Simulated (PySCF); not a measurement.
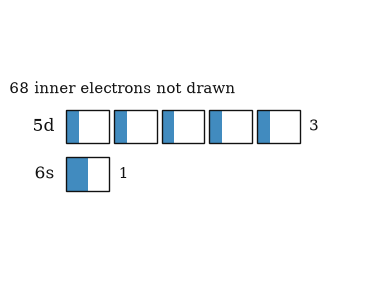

The outer shells of the nominal configuration: a box for each of the 2l + 1 orbitals, shaded by the share of the shell that is filled, with the electron count at the right.

W²⁺: atomic calculation

W²⁺, configuration 1s2 2s2 2p6 3s2 3p6 3d10 4s2 4p6 4d10 4f14 5s2 5p6 5d3 6s1, multiplicity 3. Computed at this level: unrestricted PBE0, ANO-RCC-VTZP, spin-free X2C-1e, Gaussian nucleus (PySCF).

### Input file
```python
from pyscf import gto, scf, dft, mp, cc
import basis_set_exchange as bse
mol = gto.M(atom="W 0 0 0", charge=2, spin=2, symmetry="D2h",
            basis=gto.basis.parse(bse.get_basis("ANO-RCC-VTZP", elements=["W"], fmt="nwchem")),
            nucmod="G")
mf = dft.UKS(mol, xc="PBE0").sfx2c1e()
mf.irrep_nelec = {'Ag': (9, 10), 'B1g': (3, 2), 'B2g': (3, 2), 'B3g': (3, 2), 'Au': (1, 1), 'B1u': (6, 6), 'B2u': (6, 6), 'B3u': (6, 6)}
mf.kernel()
```

The script is an equivalent of what the driver set up; the driver started from orbitals of its own, so the log can be shorter than this script's would be, and it computed the properties (radii, ⟨L²⟩, response) afterwards. It held the occupations shell by shell, which the script's counts by irreducible representation don't always enforce.

### Log (extracts)
```
damping factor = 0
level_shift factor = 0
DIIS = <class 'pyscf.scf.diis.CDIIS'>
diis_start_cycle = 1
diis_space = 10
diis_damp = 0
SCF conv_tol = 1e-09
SCF conv_tol_grad = None
number electrons alpha = 37  beta = 35
XC functionals = PBE0
    C. Adamo and V. Barone.,  J. Chem. Phys. 110, 6158 (1999)
    M. Ernzerhof and G. E. Scuseria.,  J. Chem. Phys. 110, 5029 (1999)
cycle= 1 E= -16141.7968834471  delta_E= -0.0145  |g|= 0.271  |ddm|= 0.134
cycle= 2 E= -16141.7917751677  delta_E= 0.00511  |g|= 0.388  |ddm|= 0.0723
cycle= 3 E= -16141.8014978945  delta_E= -0.00972  |g|= 0.00512  |ddm|= 0.0451
cycle= 4 E= -16141.8015007519  delta_E= -2.86e-06  |g|= 0.00107  |ddm|= 0.0017
cycle= 5 E= -16141.8015009535  delta_E= -2.02e-07  |g|= 7.57e-05  |ddm|= 0.000741
cycle= 6 E= -16141.8015012005  delta_E= -2.47e-07  |g|= 0.000189  |ddm|= 0.00184
cycle= 7 E= -16141.8015009155  delta_E= 2.85e-07  |g|= 2.25e-06  |ddm|= 0.00288
cycle= 8 E= -16141.8015009154  delta_E= 4.37e-11  |g|= 3.62e-07  |ddm|= 1.74e-05
converged SCF energy = -16141.8015009154  <S^2> = 3.001355  2S+1 = 3.6063028
```

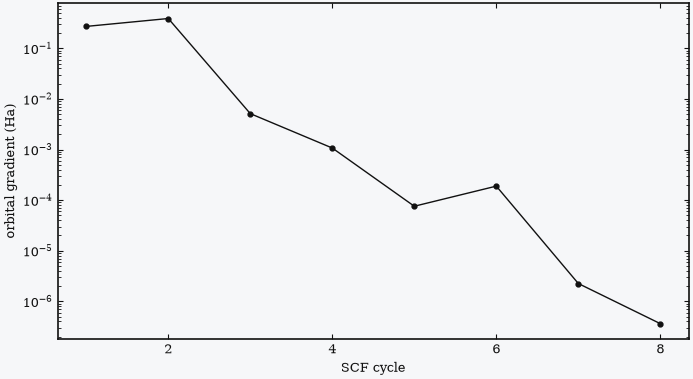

Convergence: orbital gradient against the SCF cycle. The residual comes down, with one marked jump up, by a factor of about 2, at step 6. It goes from 0.27 to 3.6×10⁻⁷ in 8 steps.

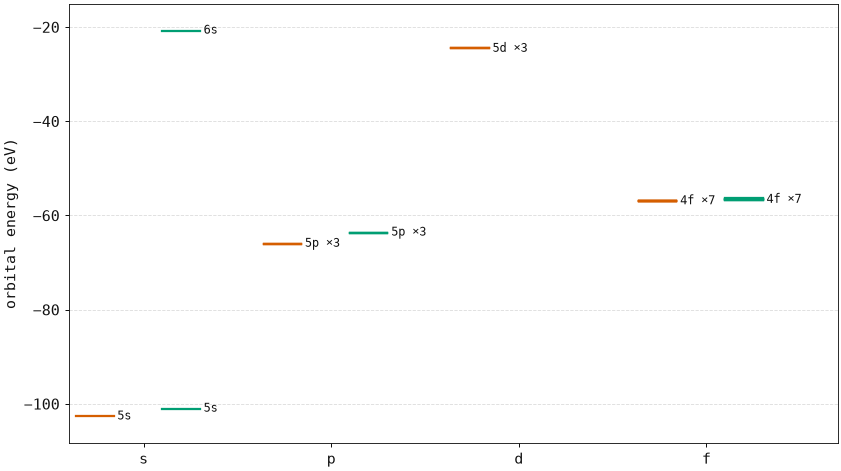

Orbital energies of the mean field, from the top down to −102.7 eV, by angular momentum, α spin at the left of each column and β at the right; ×n counts the orbitals under one label. The highest filled orbital is 6s β at −20.8 eV, the lowest empty one d α at −20.6 eV.

### Key numbers

```
      quantity                      value
       outcome                  converged
  total energy        −16141.8015 hartree
          ⟨S²⟩                      3.001
          ⟨L²⟩                      12.01
SCF iterations                          8
      hardware  1 CPU thread, shared host
      CPU time    4.8 s (integrals apart)
```

### Notes

This is not the ground configuration of the species. ⟨S²⟩ is 3.00 where a pure state of this multiplicity has 2.00, so the determinant is spin-contaminated.
